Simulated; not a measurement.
# HfN: single-point calculation

HfN (Fm-3m, 2 atoms in the cell), set up with DFT, r2SCAN, plane waves, PAW.

The structure was built on a prototype by a generator; it need not be a known phase.

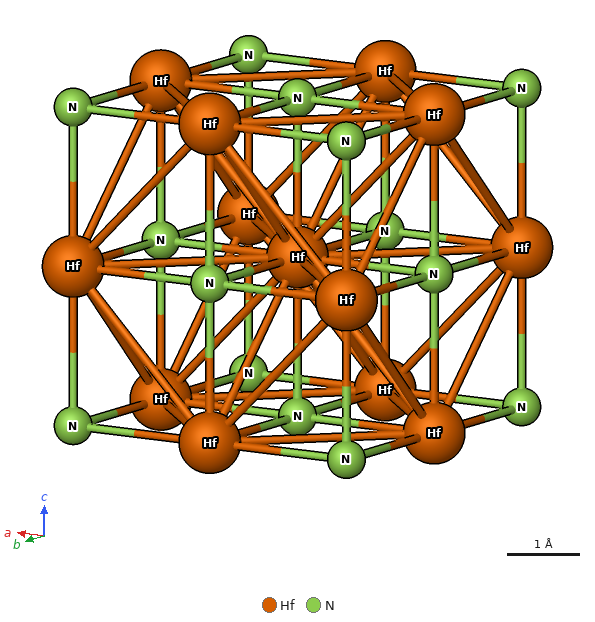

Fig. 1: The input geometry (ball-and-stick view of the cell 4 times as large as that of the calculation, set on its symmetry axes, seen at an oblique angle). An atom can appear more than once, as a periodic image. Near neighbours in the periodic cell (some may lie outside the picture): Hf has 12 Hf at 3.20 Å and 6 N at 2.26 Å; N has 6 Hf at 2.26 Å.

## Input file
```yaml
crystal:
  lattice:
    - [0.0, 2.2623875418, 2.2623875418]
    - [2.2623875418, 0.0, 2.2623875418]
    - [2.2623875418, 2.2623875418, 0.0]
  atoms:
    - { symbol: hf, position: [0.5, 0.5, 0.5] }
    - { symbol: "N", position: [0.0, 0.0, 0.0] }
basis:
  ecutwfc: 500
  ecutrho_ratio: 4
kpoints:
  mp_grid: { grid: [12, 12, 12] }
hamiltonian:
  xc: r2scan
scf:
  occupations: { method: gaussian, width: 0.05 }
  max_iter: 80
output:
  forces: true
  stress: true
```

Launched with:
```bash
dft run input.yaml --threads 4 --pin off --max-ram 7168MiB --backend cpu --events-out ev --progress --plain --runs-dir out
```

## The program's output
```
Error: YAML parse error: error: line 7 column 17: `hf` is not an element symbol (H … Og, case-exact)
 --> <input>:7:17
  |
5 |     - [2.2623875418, 2.2623875418, 0.0]
6 |   atoms:
7 |     - { symbol: hf, position: [0.5, 0.5, 0.5] }
  |                 ^ `hf` is not an element symbol (H … Og, case-exact)
8 |     - { symbol: "N", position: [0.0, 0.0, 0.0] }
9 | basis:
  |
```

## Outcome

```json
{"quantity": "outcome", "value": "refused by the program"}
{"quantity": "space group (tolerance 0.01 Å)", "value": "Fm-3m (225)"}
{"quantity": "hardware", "value": "4 threads of AMD EPYC (Zen 3), 32 GiB of memory available, shared host"}
```

The input was spoiled on purpose: an unknown element (`crystal.atoms[0].symbol`). The program refused the input: “YAML parse error: error: line 7 column 17: `hf` is not an element symbol (H … Og, case-exact) --> <input>:7:17 | 5 | - [2.2623875418, 2.2623875418, 0.0] 6 | atoms: 7 | - { symbol: hf, position: [0.5, 0.5, 0.5] } | ^ `hf` is not an element symbol (H … Og, case-exact) 8 | - { symbol: "N", position: [0.0, 0.0, 0.0] } 9 | basis: |”

The run behind this (2 atoms in its input) lasted 0.07 s of wall time on 4 threads of AMD EPYC 7R43 (Zen 3). The machine was shared, so the time is rough. The program was a development build.
